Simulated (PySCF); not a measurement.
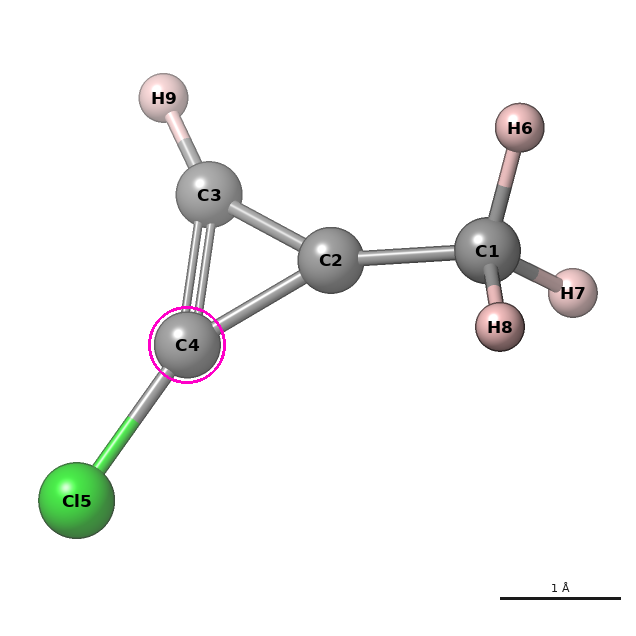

Orthographic view. Depth is shown by fading: the farther an atom, the more it takes the colour of the background. The species has charge +1 and is a spin singlet. The computed structure is the end point of a GFN2-xTB optimisation. No frequency run is at hand to confirm it as a minimum.

> Name the neighbours of the circled atom.

The circled atom is C4; it is bonded to C2, C3, Cl5.

> Of C1 and H7, which is nearer the viewer?

C1; the bond to H7 points away from the viewer, so it looks shorter than its 1.10 Å.

> Which two atoms are farthest apart in space?

Cl5 and H6, 4.92 Å.

> Which atom is farthest from the viewer?

H9, 1.4 Å behind the mean position.

The PBE0/pcSseg-1 NMR shielding run behind this (9 atoms in its input) took 5.1 s on one thread of Intel Xeon 6975P-C, with a peak memory of 0.51 GiB. The host was shared, so the time is rough.
